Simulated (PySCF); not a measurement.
**BH2Br (SMILES [H]B([H])Br): levels of theory compared**

Aim: a comparison of 6 runs (wB97X-V/STO-3G, UMP2/STO-3G, CCSDT(Q)/STO-3G, CCSDT/STO-3G, QCISD(T)/STO-3G, CCSD(T)/STO-3G) of BH2Br. 

The results are computed with PySCF 2.14.0.

4 further runs of the same task are left out: 4 set aside as unsound or not needed.

## 1. Starting point

BH2Br: 4 atoms, total charge 0, spin state singlet. As SMILES, `[H]B([H])Br`. The B1–H2 distance was set to 2.573 Å, away from the relaxed value. At this shape a bond of the SMILES string is far longer than usual.

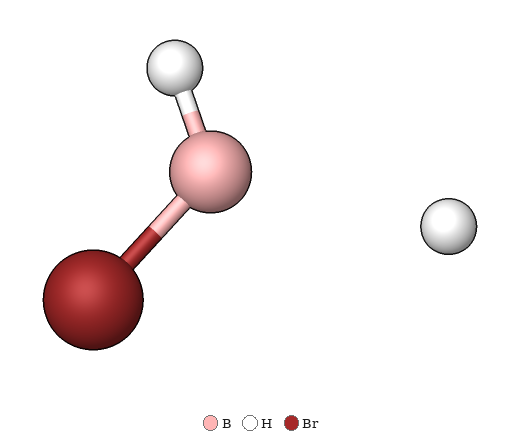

The structure, seen from a chosen angle (boron pink, hydrogen white, bromine red).

## 2. The energy at wB97X-V/STO-3G (run 1)

The input, start.xyz:

```xyz
4

B     -1.311490     0.201139    -0.019270
H      1.259830     0.109070     0.015270
H     -1.892660     1.215969    -0.037960
Br    -2.263270    -1.375521    -0.014560
```

The input, run.py:

```python
from pyscf import gto, dft

mol = gto.Mole()
mol.atom = 'start.xyz'
mol.max_memory = 1860
mol.basis = 'sto-3g'
mol.verbose = 4
mol.build()

calc0 = dft.RKS(mol, xc='wb97x-v')
calc0.conv_tol = 1e-10
calc0.grids.level = 5
calc0.nlcgrids.level = 1
calc0.kernel()
if not calc0.converged:
    calc0 = calc0.newton().run(calc0.mo_coeff, calc0.mo_occ)

e_tot = calc0.e_tot
print('E(%s) = %.9f' % ('WB97X-V', e_tot))
```

Command:

```
$ OMP_NUM_THREADS=1 python run.py
```

The log of the run:

```text
PySCF version 2.14.0

[... 83 lines left out ...]
converged SCF energy = -2571.32759154757
E(WB97X-V) = -2571.327591548
```

Run time: 15 s. Hardware: 1 thread of Arm Neoverse V1, shared host; peak memory 0.22 GiB.

## 3. A single-point energy at UMP2/STO-3G (run 2)

The input, job.py:

```python
from pyscf import gto, scf, mp

mol = gto.M(
    atom=[
    ('B', (-1.311490, 0.201139, -0.019270)),
    ('H', (1.259830, 0.109070, 0.015270)),
    ('H', (-1.892660, 1.215969, -0.037960)),
    ('Br', (-2.263270, -1.375521, -0.014560)),
],
    spin=0,
    basis='sto-3g',
    max_memory=1860,
    verbose=4,
)

mf = scf.UHF(mol)
mf.conv_tol = 1e-10
mf.kernel()
if not mf.converged:
    mf = mf.newton().run(mf.mo_coeff, mf.mo_occ)
for _ in range(3):
    mo, _, stable, _ = mf.stability(return_status=True)
    if stable:
        break
    mf.kernel(mf.make_rdm1(mo, mf.mo_occ))

pt = mp.MP2(mf, frozen=10).run()
e_tot = pt.e_tot
print('E(%s) = %.9f' % ('MP2', e_tot))
```

Command:

```
$ OMP_NUM_THREADS=1 python job.py
```

The log of the run:

```text
PySCF version 2.14.0

[... 88 lines left out ...]
converged SCF energy = -2569.90880928354  <S^2> = 5.3447025e-11  2S+1 = 1
[... 56 lines left out ...]
converged SCF energy = -2570.03305534137  <S^2> = 0.94137107  2S+1 = 2.1829989
[... 3 lines left out ...]
******** <class 'pyscf.mp.ump2.UMP2'> ********
nocc = (np.int64(11), np.int64(11)), nmo = (15, 15)
frozen orbitals 10
E(UMP2) = -2570.06724071959  E_corr = -0.0341853782187659
E(SCS-UMP2) = -2570.06953065298  E_corr = -0.0364753116156254
E_corr(same-spin) = -0.0052467025925696
E_corr(oppo-spin) = -0.0289386756261963
E(MP2) = -2570.067240720
```

Run time: 0.92 s. Hardware: 1 thread of Arm Neoverse V1, shared host; peak memory 0.12 GiB.

Runs 3 to 4 aren't shown in full; the table further down has their settings and results.

## 4. A single-point energy at QCISD(T)/STO-3G (run 5)

The input, geometry.xyz:

```xyz
4

B     -1.311490     0.201139    -0.019270
H      1.259830     0.109070     0.015270
H     -1.892660     1.215969    -0.037960
Br    -2.263270    -1.375521    -0.014560
```

The input, run.py:

```python
from pyscf import gto, cc

molecule = gto.Mole()
molecule.atom = 'geometry.xyz'
molecule.max_memory = 1860
molecule.basis = 'sto-3g'
molecule.verbose = 4
molecule.charge = 0
molecule.build()

mf = molecule.RHF()
mf.conv_tol = 1e-10
mf.kernel()
if not mf.converged:
    mf = mf.newton().run(mf.mo_coeff, mf.mo_occ)

mycc = cc.QCISD(mf, frozen=10)
mycc.kernel()
e_t = mycc.qcisd_t()
energy = mycc.e_tot + e_t
print('Final energy', energy)
```

Command:

```
$ OMP_NUM_THREADS=1 python run.py
```

The log of the run:

```text
PySCF version 2.14.0

[... 58 lines left out ...]
converged SCF energy = -2569.90880928353
[... 11 lines left out ...]
Init t2, MP2 energy = -2570.0239296685  E_corr(MP2) -0.115120384969159
[... 14 lines left out ...]
QCISD converged
[... 2 lines left out ...]
Final energy -2570.0930007336433
```

Run time: 0.92 s. Hardware: 1 thread of Arm Neoverse V1, shared host; peak memory 0.12 GiB.

## 5. The energy at CCSD(T)/STO-3G (run 6)

The input, calc.py:

```python
from pyscf import gto, scf, cc

mol = gto.M(
    atom=[
    ('B', (-1.311490, 0.201139, -0.019270)),
    ('H', (1.259830, 0.109070, 0.015270)),
    ('H', (-1.892660, 1.215969, -0.037960)),
    ('Br', (-2.263270, -1.375521, -0.014560)),
],
    verbose=4,
    max_memory=1860,
    charge=0,
    basis='sto-3g',
    spin=0,
)

mf = scf.RHF(mol)
mf.conv_tol = 1e-10
mf.kernel()
if not mf.converged:
    mf = mf.newton().run(mf.mo_coeff, mf.mo_occ)

mycc = cc.CCSD(mf, frozen=10)
mycc.kernel()
e_t = mycc.ccsd_t()
e_tot = mycc.e_tot + e_t
print(f'total energy: {e_tot:.8f} hartree')
```

Command:

```
$ OMP_NUM_THREADS=1 python calc.py
```

The log of the run:

```text
PySCF version 2.14.0

[... 58 lines left out ...]
converged SCF energy = -2569.90880928353
[... 12 lines left out ...]
Init t2, MP2 energy = -2570.0239296685  E_corr(MP2) -0.115120384969159
[... 13 lines left out ...]
CCSD converged
[... 2 lines left out ...]
total energy: -2570.09270263 hartree
```

It took 0.8 s on 1 thread of Arm Neoverse V1, shared host; peak memory 0.1 GiB.

## 6. All runs side by side

| run | level | integration grid | nlc grid | energy (Eh) | dipole moment (D) of the reference | HOMO energy (eV) | LUMO energy (eV) | wall time |
| --- | --- | --- | --- | --- | --- | --- | --- | --- |
| 1 | wB97X-V/STO-3G | 5 | 1 | -2571.327592 | 1.28 | -5.81 | 2.47 | 15 s |
| 2 | UMP2/STO-3G | – | – | -2570.067241 | 0.79 | -7.34 | 5.84 | 0.92 s |
| 3 | CCSDT(Q)/STO-3G | – | – | -2570.093144 | 1.25 | -5.52 | 3.67 | 5.1 s |
| 4 | CCSDT/STO-3G | – | – | -2570.093104 | 1.25 | -5.52 | 3.67 | 2 s |
| 5 | QCISD(T)/STO-3G | – | – | -2570.093001 | 1.25 | -5.52 | 3.67 | 0.92 s |
| 6 | CCSD(T)/STO-3G | – | – | -2570.092703 | 1.25 | -5.52 | 3.67 | 0.8 s |

## 7. Outcome

```
                                           quantity           value
                                run 6: total energy  -2570.09270 Eh
        run 6: dipole moment (Hartree–Fock density)          1.25 D
         run 6: HOMO energy (Hartree–Fock orbitals)        -5.52 eV
         run 6: LUMO energy (Hartree–Fock orbitals)         3.67 eV
       run 6: HOMO–LUMO gap (Hartree–Fock orbitals)         9.18 eV
run 6: correlation energy (10 core orbitals frozen)      -183.9 mEh
                              run 6: (T) correction       -5.03 mEh
                               run 6: T1 diagnostic           0.020
```

What this shows: In runs 1, 2, 3, 4, 5, 6 the basis is minimal, so the values are rough. Spin contamination of the reference: run 2 ⟨S²⟩ = 0.94. Where it is this large, the reference is a mixture of spin states, and values that rest on it are in doubt. All runs together took 25 s, the longest 15 s.
